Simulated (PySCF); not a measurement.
**Excited-state calculation of C5H10Si**

The run: excited-state calculation of C5H10Si, SMILES C=CC[SiH]1CC1. Method and program: TDDFT PBE0/def2-SVPD, vertical, gas phase, core orbitals frozen in the response (PySCF 2.14.0).

The geometry comes from this level: GFN2-xTB.

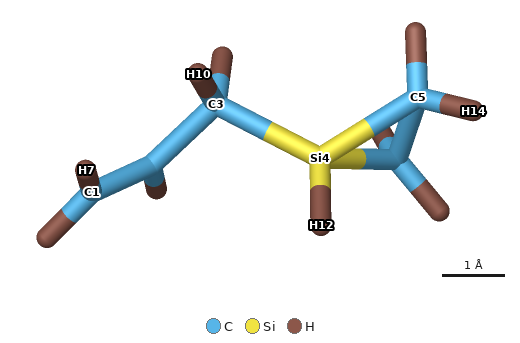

*The input geometry (stick view, seen at a tilt; atoms are numbered from 1 in the order of the input).*

Bond lengths as drawn: C–C 1.32 to 1.54 Å, C–H 1.08 to 1.09 Å, C–Si 1.88 to 1.90 Å and H–Si 1.46 Å.

The input
```
{"job": {"kind": "uv", "xc": "PBE0", "basis": "def2-SVPD", "nstates": 6, "ntriplets": 2}, "charge": 0, "multiplicity": 1}
C      2.719089    -1.311851     0.371081
C      1.470949    -1.305106    -0.060526
C      0.310752    -0.792331     0.716829
Si    -0.272633     0.881002     0.022471
C     -2.086151     1.355193     0.204423
C     -1.687897     0.923573    -1.220036
H      2.977252    -0.956520     1.355814
H      3.533109    -1.675648    -0.232265
H      1.239202    -1.663019    -1.055486
H      0.589009    -0.678196     1.764972
H     -0.514355    -1.503894     0.665026
H      0.737058     1.928107    -0.025764
H     -2.785241     0.706149     0.713141
H     -2.364616     2.392776     0.316438
H     -2.143678     0.009741    -1.576272
H     -1.729448     1.698966    -1.971254
```

The first line tells a small driver script what to run in PySCF; the rest is the geometry in Å.

Hardware: 1 CPU thread, shared host.

Command:
```bash
OMP_NUM_THREADS=1 python <driver script> task.json out
```

Log
```
coarse grid: 13256 points
cycle   1  E = -485.2676672297  dE =  5.125e-01  |g| = 4.668e-01  |ddm| = 5.513e+00
cycle   2  E = -485.2328772638  dE =  3.479e-02  |g| = 5.820e-01  |ddm| = 1.629e+00
cycle   3  E = -485.3292088131  dE = -9.633e-02  |g| = 6.676e-02  |ddm| = 8.604e-01
cycle   4  E = -485.3303211128  dE = -1.112e-03  |g| = 2.834e-02  |ddm| = 1.327e-01
cycle   5  E = -485.3305383349  dE = -2.172e-04  |g| = 6.645e-03  |ddm| = 4.614e-02
cycle   6  E = -485.3305483836  dE = -1.005e-05  |g| = 2.873e-03  |ddm| = 1.397e-02
cycle   7  E = -485.3305505469  dE = -2.163e-06  |g| = 3.403e-04  |ddm| = 4.223e-03
final grid: 121688 points
cycle   8  E = -485.3972511131  dE = -2.861e-05  |g| = 7.701e-03  |ddm| = 1.149e-01
cycle   9  E = -485.3972439545  dE =  7.159e-06  |g| = 9.258e-03  |ddm| = 2.494e-02
cycle  10  E = -485.3972673919  dE = -2.344e-05  |g| = 8.167e-04  |ddm| = 1.270e-02
cycle  11  E = -485.3972675909  dE = -1.990e-07  |g| = 1.580e-04  |ddm| = 1.329e-03
cycle  12  E = -485.3972675975  dE = -6.584e-09  |g| = 3.640e-05  |ddm| = 3.692e-04
cycle  13  E = -485.3972675979  dE = -3.607e-10  |g| = 1.367e-05  |ddm| = 9.738e-05
```

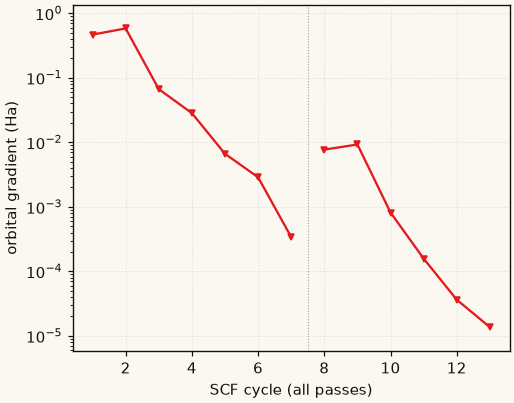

*Convergence of the self-consistent field: orbital gradient against the SCF cycle. The dotted line marks the change from a coarse to the final integration grid.*

The first 7 cycles use a coarse grid, the final grid takes over at cycle 8, and the field converges after 13 cycles in all.

```
converged SCF energy = -485.3972675979

Static polarisability (au): isotropic 89.023, principal 71.609 75.056 120.404

Singlet excitations
state   eV       nm        f      main configurations
  1   5.8229    212.9   0.15894   H->L 0.96
  2   6.3957    193.9   0.03266   H->L+1 0.60, H->L+3 0.24, H->L+2 0.08
  3   6.4678    191.7   0.11197   H-1->L 0.65, H->L+3 0.22
  4   6.5037    190.6   0.06199   H->L+2 0.40, H->L+1 0.32, H->L+3 0.18
  5   6.6641    186.0   0.02081   H->L+2 0.46, H->L+3 0.31, H-1->L 0.11
  6   6.8089    182.1   0.00431   H->L+4 0.93

Triplet excitations (Tamm-Dancoff, eV): 4.2831 4.9123
```

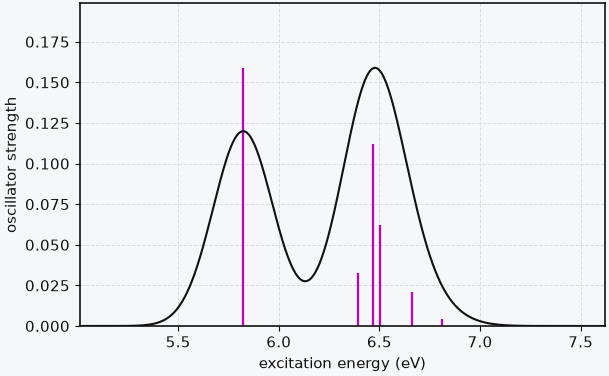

*Computed excitations as sticks (degenerate states added up, dark ones marked on the axis), with a Gaussian envelope of 0.35 eV full width at half maximum, scaled to the tallest.*

Of the 6 states the lowest lies at 5.82 eV (f = 0.159); the strongest line is at 5.82 eV, or 213 nm (f = 0.159).

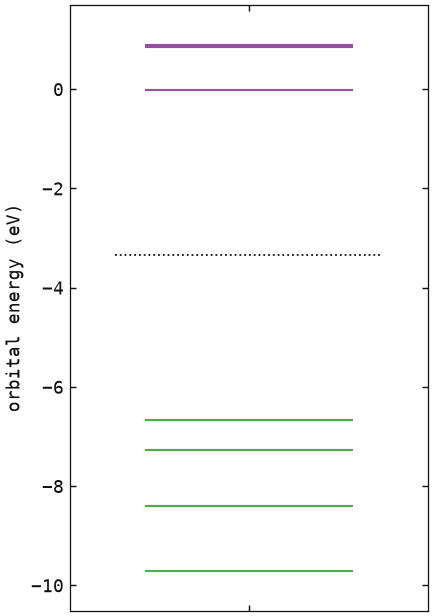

*Orbital energies near the frontier; the dotted line parts filled from empty levels, and levels within 0.02 eV of each other stand side by side.*

Highest filled −6.67 eV, lowest empty −0.02 eV, 6.65 eV apart.

Results in brief

```json
{"quantity": "outcome", "value": "converged"}
{"quantity": "total energy", "value": "−485.397268 hartree"}
{"quantity": "HOMO", "value": "−6.67 eV"}
{"quantity": "LUMO", "value": "−0.02 eV"}
{"quantity": "dipole moment", "value": "0.44 D"}
{"quantity": "mean polarisability", "value": "89.02 a.u."}
{"quantity": "lowest singlet excitation", "value": "5.82 eV"}
{"quantity": "wall time", "value": "25 s"}
{"quantity": "peak memory", "value": "0.85 GiB"}
```

Hardware: one thread of Intel Xeon Platinum 8488C. The machine was shared with other jobs.
